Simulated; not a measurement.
# Te3As2 (quintuple layer): band gap by G0W0 on HSE06

Aim: the quasiparticle gap of Te3As2 (quintuple layer), starting from HSE06.

Main program and level: unnamed code; HSE06, then G0W0 on it, plane waves, PAW.

## Step 1: The starting structure

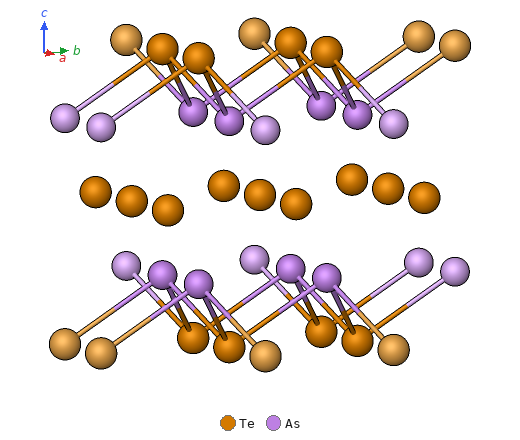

Start, viewed from the side, with the c axis up; tellurium orange, arsenic purple. 2×2×1 cells are drawn. Some periodic images of atoms are drawn too.

The cell holds 5 atoms: 3 Te and 2 As. Its edges and angles: a = 4.068 Å, b = 4.068 Å, c = 37.100 Å, α = 90.0°, β = 90.0°, γ = 120.0°. Vacuum lies along c.

The structure was relaxed with PBE. The runs that relaxed it are not among those shown. Spin-orbit coupling is left out unless a step names it. The Coulomb interaction is cut off across the vacuum.

## Step 2: The starting point: HSE06

The screened hybrid is the usual rung above semilocal functionals: a quarter of exact exchange, cut off beyond a few ångström.

This step: DFT, HSE06, plane waves, PAW; PAW set soft_1.

The input, input.yaml:

```yaml
crystal:
  lattice:
    - [4.0679918065, 0.0, 0.0]
    - [-2.0339959032, 3.5229842468, 0.0]
    - [0.0, 0.0, 37.1]
  atoms:
    - { symbol: Te, position: [0.0, 0.0, 0.5] }
    - { symbol: As, position: [0.3333333333, 0.6666666667, 0.5501909022] }
    - { symbol: As, position: [0.6666666667, 0.3333333333, 0.4498090978] }
    - { symbol: Te, position: [0.6666666667, 0.3333333333, 0.5934760859] }
    - { symbol: Te, position: [0.3333333333, 0.6666666667, 0.4065239141] }
  periodic: [true, true, false]
kpoints:
  mp_grid: { grid: [3, 3, 1] }
  band_path:
    path:
      - [0.0, 0.0, 0.0]
      - [0.5, 0.0, 0.0]
      - [0.3333333333, 0.3333333333, 0.0]
      - [0.1, 0.1, 0.0]
      - [0.1, 0.0, 0.0]
    npoints: 1
hamiltonian:
  xc: hse06
  pseudopotentials: { kind: paw, paw: { folder: soft_1 } }
scf:
  occupations: { method: fixed }
  n_extra_bands: 5
  convergence: { dr2_threshold: 1.0e-10 }
output:
  eigenvalues: true
```

Launch:

```
$ dft run input.yaml --threads 4 --pin off --max-ram 17510MiB --backend cpu --events-out ev --progress --plain --runs-dir out
```

Numbers of over 12 decimals in the logs are rounded to 6 here.

Output:

```text
scf.n_extra_bands = 5 over 39 filled bands (N_el = 78.0): the run solves 44 bands
Engine: dft, aarch64-unknown-linux-gnu
Pseudopotentials: kind: paw
Pseudopotential: Te, paw, valence charge 16, recommended cutoff 420 eV (normal), soft_1/Te.paw
Pseudopotential: As, paw, valence charge 15, recommended cutoff 420 eV (normal), soft_1/As.paw
Functional definition: HSE06
  parameter a = 0.25
  parameter omega = 0.11/bohr
  exchange = pbe_x - a*pbe_x_sr(omega) + a*exact_x_sr(omega)
  correlation = pbe_c
davidson cushion auto → on  (no smearing: the cushion is to keep the highest requested band from converging to the state above it; pin scf.eigensolver.cushion to override)
Crystal: 5 atoms, lattice volume = 531.698 Å³
Basis set: ecut = 420 eV, 10407 PW (Γ)
Bands: 44, of which v1, the nominal top of the filled ones, is band 39 counted from 1 (38 counted from 0)
Symmetry: 12 space group operations
Space group: P-3m1 (ITA 164), of the structure as read, at distance tolerance 8.1e-5 Å
k-points: 3 of 9
Non-local potential: Te, projectors of the file, l = 0: 2, l = 1: 2, l = 2: 2, l = 3: 1
Non-local potential: As, projectors of the file, l = 0: 2, l = 1: 2, l = 2: 3, l = 3: 1
PAW form: soft (Blöchl's): semilocal exchange-correlation on the pseudo side does not see the compensation charge
PAW frozen core: Te, regenerated for the run's functional, and the local potential with it (the file was generated under x = pbe(κ = 0.804, μ = 0.219515), c = pbe(β = 0.066725))
PAW frozen core: As, regenerated for the run's functional, and the local potential with it (the file was generated under x = pbe(κ = 0.804, μ = 0.219515), c = pbe(β = 0.066725))
PAW one-centre angular grid: Te, 590 points (default); XC on 64 Gauss nodes
PAW one-centre angular grid: As, 590 points (default); XC on 64 Gauss nodes
Initial density: superposition of atomic densities (neutral atoms: chi_scale 0, normalization atom)
Initial wavefunctions: pseudopotential atomic-orbital guess
Functional: x = pbe(κ = 0.804, μ = 0.219515), c = pbe(β = 0.066725), warm-up for x = pbe(κ = 0.804, μ = 0.219515) + 0.25 (exact − pbe) at short range (hse, ω = 0.207870 Å⁻¹), c = pbe(β = 0.066725); HSE06 as pw.x's `hse` composes it (authors' and Libxc's form: `xc: wpbeh`)
iter 1 solved again at ethr=4.60e-4 eV; its pass at ethr=1.00e-1 eV (dr2=3.59e-1 eV) is discarded
SCF iter   1: F=—  HF=-30652.566227 eV  |F-HF|=—  |Δ(HF+E_count)|=         —  Δρ=7.70e-3  dr2=4.00e-1  ethr=4.60e-4  ⟨swp⟩=7.0  Hψ=794  notcnv=0
preconditioner: auto → none  [insulator: Δε(μ)=1.244 eV  Ē_g=7.677 eV  n_scr=88 (ndim 8)  ℏωp=8.5 eV  f_vac=0.707]
SCF iter   2: F=—  HF=-30652.746502 eV  |F-HF|=—  |Δ(HF+E_count)|=   1.80e-1  Δρ=6.24e-3  dr2=2.21e0  ethr=4.60e-4  ⟨swp⟩=4.0  Hψ=350  notcnv=0  recentre
SCF iter   3: F=—  HF=-30652.579409 eV  |F-HF|=—  |Δ(HF+E_count)|=   1.67e-1  Δρ=5.56e-3  dr2=5.24e-1  ethr=4.60e-4  ⟨swp⟩=4.3  Hψ=336  notcnv=0
SCF iter   4: F=—  HF=-30652.540180 eV  |F-HF|=—  |Δ(HF+E_count)|=   3.92e-2  Δρ=3.67e-3  dr2=4.96e-2  ethr=4.60e-4  ⟨swp⟩=3.0  Hψ=300  notcnv=0
iter 5 solved again at ethr=2.93e-6 eV; its pass at ethr=6.36e-5 eV (dr2=2.29e-3 eV) is discarded
SCF iter   5: F=—  HF=-30652.544125 eV  |F-HF|=—  |Δ(HF+E_count)|=   3.94e-3  Δρ=8.29e-4  dr2=2.31e-3  ethr=2.93e-6  ⟨swp⟩=3.3  Hψ=648  notcnv=0
SCF iter   6: F=—  HF=-30652.544704 eV  |F-HF|=—  |Δ(HF+E_count)|=   5.79e-4  Δρ=2.33e-4  dr2=2.09e-4  ethr=2.93e-6  ⟨swp⟩=3.0  Hψ=308  notcnv=0
SCF iter   7: F=-30652.544722 eV  HF=-30652.544726 eV  |F-HF|=4.48e-6  |Δ(HF+E_count)|=   2.26e-5  Δρ=8.22e-5  dr2=2.24e-5  ethr=2.68e-7  ⟨swp⟩=4.0  Hψ=386  notcnv=0
SCF 1 stopped early in 7 iterations: F = -30652.544722 eV  dr2 = 2.24e-5
  greatest PAW one-centre occupation: 0.999 electrons in one spin orbital (limit 2), on the As atom at site 2 (counted from 0), in its partial waves of l = 2
Initial density: handed on by an earlier stage of this run
Initial wavefunctions: those handed on with the density
Functional: x = pbe(κ = 0.804, μ = 0.219515) + 0.25 (exact − pbe) at short range (hse, ω = 0.207870 Å⁻¹), c = pbe(β = 0.066725); HSE06 as pw.x's `hse` composes it (authors' and Libxc's form: `xc: wpbeh`)
Exchange kernel: α = 0.2500, screened, ω = 0.2079 Å⁻¹, Wigner–Seitz truncation, v(0) = 992.8880 eV·Å³, q-mesh 3×3×1, nearest image of the exchange supercell L = 12.20 Å, pair-density grid 20×20×160, without the augmentation charges, whose exchange is taken in its separable form by FFT convolution over the k-point mesh (sized by the pseudopotential files, 24×24×250 at the most), smooth part of the exact exchange by density-matrix convolution
Frozen-core exchange: fock
SCF iter   1: F=—  HF=-30667.677849 eV  |F-HF|=—  |Δ(HF+E_count)|=         —  Δρ=2.64e-3  dr2=4.46e-2  ethr=2.87e-7  ⟨swp⟩=10.0  Hψ=719  notcnv=0
preconditioner: auto → none  [insulator: Δε(μ)=1.760 eV  Ē_g=8.723 eV  n_scr=88 (ndim 8)  ℏωp=8.5 eV  f_vac=0.710]
[...]
SCF 2 stopped early in 6 iterations: F = -30667.669476 eV  dr2 = 6.32e-6
hybrid outer 1: dexx = +1.714e-2 eV, tail = 1.46e-4 eV
Exchange kernel: α = 0.2500, screened, ω = 0.2079 Å⁻¹, Wigner–Seitz truncation, v(0) = 992.8880 eV·Å³, q-mesh 3×3×1, nearest image of the exchange supercell L = 12.20 Å, pair-density grid 20×20×160, without the augmentation charges, whose exchange is taken in its separable form by FFT convolution over the k-point mesh (sized by the pseudopotential files, 24×24×250 at the most), smooth part of the exact exchange by density-matrix convolution
Frozen-core exchange: fock
SCF iter   1: F=—  HF=-30667.669307 eV  |F-HF|=—  |Δ(HF+E_count)|=         —  Δρ=1.86e-5  dr2=9.62e-6  ethr=9.37e-7  ⟨swp⟩=2.7  Hψ=293  notcnv=0
preconditioner: auto → none  [insulator: Δε(μ)=1.732 eV  Ē_g=8.721 eV  n_scr=88 (ndim 8)  ℏωp=8.5 eV  f_vac=0.710]
iter 2 solved again at ethr=5.93e-10 eV; its pass at ethr=8.71e-9 eV (dr2=4.63e-7 eV) is discarded
SCF iter   2: F=—  HF=-30667.669310 eV  |F-HF|=—  |Δ(HF+E_count)|=   3.79e-6  Δρ=1.06e-5  dr2=6.91e-7  ethr=5.93e-10  ⟨swp⟩=2.7  Hψ=741  notcnv=0
SCF iter   3: F=—  HF=-30667.669311 eV  |F-HF|=—  |Δ(HF+E_count)|=   9.57e-7  Δρ=3.55e-6  dr2=1.82e-7  ethr=5.93e-10  ⟨swp⟩=4.7  Hψ=425  notcnv=0
SCF iter   4: F=—  HF=-30667.669311 eV  |F-HF|=—  |Δ(HF+E_count)|=   4.39e-8  Δρ=8.78e-7  dr2=1.96e-8  ethr=1.58e-10  ⟨swp⟩=3.0  Hψ=322  notcnv=0
SCF iter   5: F=—  HF=-30667.669311 eV  |F-HF|=—  |Δ(HF+E_count)|=   3.76e-8  Δρ=5.04e-7  dr2=2.35e-9  ethr=1.83e-11  ⟨swp⟩=5.0  Hψ=372  notcnv=0
SCF iter   6: F=—  HF=-30667.669311 eV  |F-HF|=—  |Δ(HF+E_count)|=   1.48e-9  Δρ=2.67e-7  dr2=1.34e-9  ethr=2.23e-12  ⟨swp⟩=4.0  Hψ=400  notcnv=0
SCF iter   7: F=—  HF=-30667.669311 eV  |F-HF|=—  |Δ(HF+E_count)|=  3.60e-10  Δρ=1.16e-7  dr2=6.28e-10  ethr=1.16e-12 (applied; sched 1.00e-12)  ⟨swp⟩=3.0  Hψ=345  notcnv=0
SCF iter   8: F=—  HF=-30667.669311 eV  |F-HF|=—  |Δ(HF+E_count)|=   3.22e-9  Δρ=1.63e-7  dr2=9.62e-10  ethr=1.34e-12 (applied; sched 1.00e-12)  ⟨swp⟩=5.3  Hψ=389  notcnv=0
SCF iter   9: F=-30667.669311 eV  HF=-30667.669311 eV  |F-HF|=1.24e-10  |Δ(HF+E_count)|=  1.35e-10  Δρ=5.42e-8  dr2=9.39e-11  ethr=1.16e-12 (applied; sched 1.00e-12)  ⟨swp⟩=3.0  Hψ=342  notcnv=0
SCF 3 converged in 9 iterations: F = -30667.669311 eV  dr2 = 9.39e-11
hybrid outer 2: dexx = +1.697e-6 eV, tail = 6.38e-8 eV, Δε = 4.13e-3 eV (about 1.55e-4 eV left of the loop's levels)
the search or the solves at the SCF's close seem to have found levels that the self-consistency loop had missed (the run counts 1). By its estimate they hold under 1e-12 electrons; where the run keeps them, the occupations were computed again with them
NSCF: frozen V_eff on 5 k-points
hybrid SCF converged: 2 outer / 15 inner (+7 warm-up), last move |dexx| = 1.70e-6 eV, tail = 6.38e-8 eV
Stability not checked: this state was not tested for a lower state beside it, because the functional holds exact exchange (a hybrid, or Hartree-Fock), whose exchange loop this test does not read (fock_operator; see scf.lower_state_search)
Free energy (F): -30667.669312 eV
Frozen-core exchange: fock
Harris-Foulkes:  -30667.669312 eV  (|F-HF|=1.24e-10)
Internal energy: -30667.669312 eV  (E = F + TS)
E sigma→0 (E₀):  -30667.669312 eV
Fermi energy:    -5.701230 eV
--- Per-component energies (eV) ---
  E_band       = -2544.203549
  E_kinetic    = 700.416092
  E_local      = -252276.363496  (includes V_loc(G=0)·N_el)
  E_nonlocal   = -597.596175
  E_hartree    = 125837.289472
  E_xc         = -407.739951
  E_vxc        = -361.559809  (∫ρ·V_xc dr)
  E_exx        = -256.489572  (= α·E_x^exact, valence–valence)
  E_paw        = -17891.844914  (= ΣΔE_a)
  E_vpaw       = -1170.701595  (= ΣTr[D̂ρ^β])
  E_aug_tail   = 0.000257  (compensation charges beyond the density's cutoff)
  E_ewald      = 114226.721545
  E_core_change = -2.062569  (= ΣΔE_core)
  E_smearing   = -0.000000  (= −TS)
  E_closure    = -0.000000  (closes the sum)
  Σ components = -30667.669312   (vs F -30667.669312, Δ=-2.18e-11)
--- Band table (eV) ---
  k-point 0: bands = [... 35 lower, -6.5373, -5.9004, -5.7012, -5.7012, -3.9690, -3.8239, -3.8239, -2.4417, ... 1 higher]
  k-point 1: bands = [... 35 lower, -7.6491, -6.6301, -5.9164, -5.8427, -3.5476, -3.0662, -2.8713, -1.4365, ... 1 higher]
  k-point 2: bands = [... 35 lower, -8.5665, -6.8715, -5.8652, -5.8652, -3.2574, -2.6078, -2.6078, -1.1185, ... 1 higher]
  the weakly bound empty levels are not read free of the cell's end (exact_exchange)
```

The job ended after 87 s (4 threads of Arm Neoverse V2, shared host; peak memory 4 GiB).

The column dr2 measures how far the density is from self-consistency, as an energy; F and HF (Harris–Foulkes) agree once it is small.

Numbers from this step:

```
gap                             : 0.9983 eV
valence top at                  : k = (0.100, 0.100, 0.000)
conduction bottom at            : k = (0.100, 0.000, 0.000)
least direct gap                : 1.072 eV
cell height                     : 37.1 Å
thickness between outer atoms   : 6.936 Å
ionisation potential (top face) : 5.181 eV
electron affinity (top face)    : 4.183 eV
exact-exchange fraction         : 0.25
```

The gap is indirect, with the least direct gap 0.07 eV higher.

(Part 1 of 2 ends here.)

[Paths, hosts, dates, memory and timing lines, banners, echoed tables and standing remarks are left out of the program output.]

[Logs are printed without paths, hosts, clocks, repeated set-up lines and the standing remarks that a program may print on its own settings, such as how far it seeks lower states.]

[Runs of the session that timed out or met a known fault of the program may be left out.]

[Cells called generated may have been cut or substituted from an entry of the Crystallography Open Database or the Materials Project.]

[Hosts, paths, dates, database ids (printed as entryN), source tags and the programs' standing remarks are cut or masked in the printed files.]
